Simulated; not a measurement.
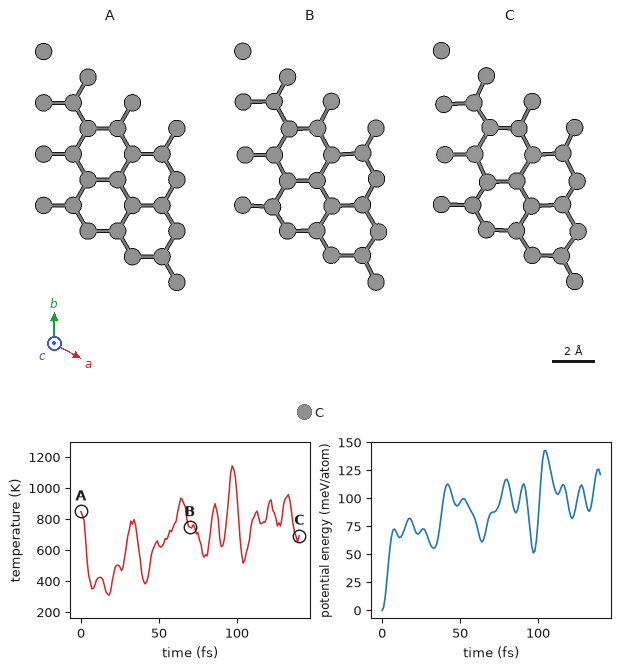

A Born-Oppenheimer molecular dynamics run of a slab of graphene monolayer (18 atoms in the cell), 140 fs long. Frames (A at 0 fs, B at 70 fs, C at 140 fs) and the history of the run. The picture is a ball-and-stick view of the simulation cell, with the vacuum cut short, seen along the c axis. Bonds to atoms that aren't drawn are left out.

Level of theory: DFT PBE, scalar-relativistic, plane waves, PAW. Settings: plane-wave cutoff 420 eV; k-point mesh 2 × 2 × 1; Fermi-Dirac smearing 0.05 eV; Langevin thermostat (NVT); set temperature 900 K; time step 1 fs; friction 0.005 per fs.

Q: What do the frames and curves show?

A: In the second half of the run the atoms are, in the root-mean-square, this far from where they began (common drift taken out): C 0.11 Å. That is small against the typical shortest distance between atoms in the first frame, about 1.4 Å: the atoms vibrate about their sites and the arrangement holds. Over the second half the temperature averages 779 K (spread ±138 K). The potential energy in the second half lies on average 102 meV per atom above the first frame.

Cost: 12 min on 1 thread of Arm Neoverse V2, on a shared host, peak memory 0.7 GiB.

PAW datasets: the set soft_1.
